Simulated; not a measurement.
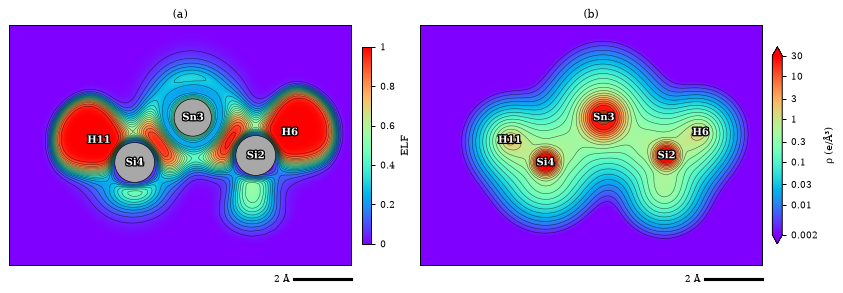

Figure 1: FH$_{7}$Si$_{2}$Sn (SMILES F[SiH2][SnH2][SiH3]). (a) ELF; (b) electron density on the plane of atoms Sn3, Si4 and H11. Grey discs cover the atomic cores in the ELF map.

Core potentials replace the inner electrons of Sn.

Theory: RKS B3LYP-D4/def2-mTZVP.

```yaml
atoms:
  - { symbol: F, position_ang: [-1.7525, 2.0618, 0.3468] }
  - { symbol: Si, position_ang: [-0.1674, 2.0368, 0.7028] }
  - { symbol: Sn, position_ang: [0.6268, -0.4219, 0.7410] }
  - { symbol: Si, position_ang: [-0.2816, -1.7279, -1.2891] }
  - { symbol: H, position_ang: [0.5348, 2.8151, -0.3462] }
  - { symbol: H, position_ang: [0.0067, 2.7211, 2.0061] }
  - { symbol: H, position_ang: [2.3489, -0.4287, 0.7266] }
  - { symbol: H, position_ang: [0.1301, -1.1713, 2.2072] }
  - { symbol: H, position_ang: [-1.7614, -1.7880, -1.2301] }
  - { symbol: H, position_ang: [0.1228, -1.0441, -2.5421] }
  - { symbol: H, position_ang: [0.2579, -3.1100, -1.3026] }
```

Question: Interpret the plot.

Answer:
- The plane passes through Si, Sn and H nuclei.
- Si–Sn (2.58 Å): the density is about 0.48 e/Å³ at the midpoint; the ELF peaks at about 0.95 between the atoms; a shared electron pair.
- Si–H (1.48 Å): ρ is about 0.82 e/Å³ halfway; the ELF climbs to about 1 towards the hydrogen, as it does in any bond to H.

The B3LYP-D4/def2-mTZVP relaxation behind this (11 atoms in its input) took 87 s (wall time) on 2 threads of Arm Neoverse V1, with a peak memory of 0.31 GiB. The command was `dft run input.yaml --threads 2 --pin off --max-ram 3072MiB --backend cpu --events-out ev --progress --plain --runs-dir out`. The host was shared, and the program was a development build.
